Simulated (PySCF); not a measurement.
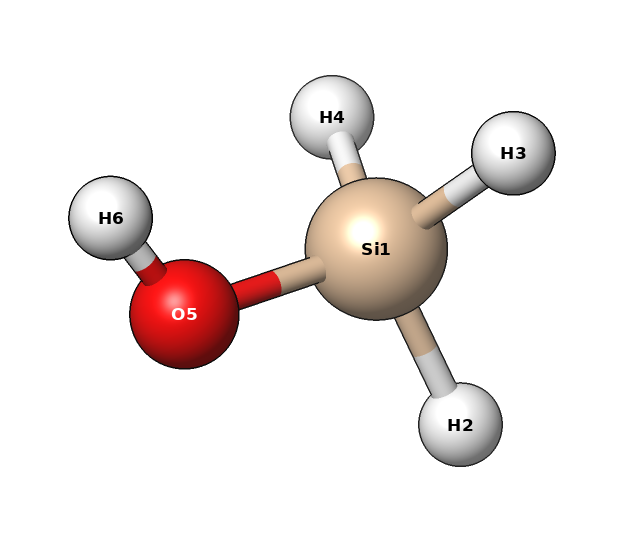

Numbered structure. The computed structure is the end point of a PBE0-D4/def2-TZVP optimisation. No frequency run is at hand to confirm it as a minimum.

Estimate the angles H2–Si1–H3, H2–Si1–O5, H3–Si1–H4, H3–Si1–O5, Si1–O5–H6.

```tsv
angle	degrees
H2–Si1–H3	109.9
H2–Si1–O5	105.9
H3–Si1–H4	107.9
H3–Si1–O5	111.7
Si1–O5–H6	117.9
```

Run time: the PBE0-D4/def2-TZVP relaxation behind this (6 atoms in its input) took 3.6 s on 4 threads of AMD EPYC 9R45. The host was shared, so the time is rough.
